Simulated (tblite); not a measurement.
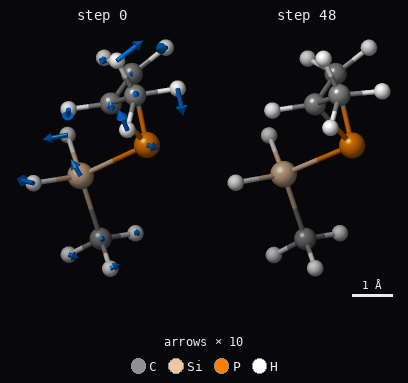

The structure of C$_{4}$H$_{11}$PSi before (left) and after (right) a relaxation, at one scale. The blue arrows give the displacements, 10 times their true length.

The picture is a ball-and-stick view, seen from a free direction.

Method: GFN2-xTB geometry optimisation, gas phase (tblite). 

Q: Summarise the run.

A: The energy falls by 7.89 kJ/mol in 48 geometry steps. The atom that moves furthest after the best rigid fit is an H atom (0.086 Å). By element the largest moves are H 0.086 Å, Si 0.049 Å, P 0.032 Å, C 0.025 Å. Some distances before and after: C–Si 1.848 → 1.895 Å, P–Si 2.224 → 2.248 Å, H–Si 1.495 → 1.473 Å, C–P 1.833 → 1.851 Å. Bond angles that change, for instance: P–Si–H 107.9° → 111.4°, P–Si–H 108.8° → 111.9°, C–Si–P 109.6° → 106.8°. Cost: 0.25 s on 1 thread of Intel(R) Xeon(R) 6975P-C (shared host).
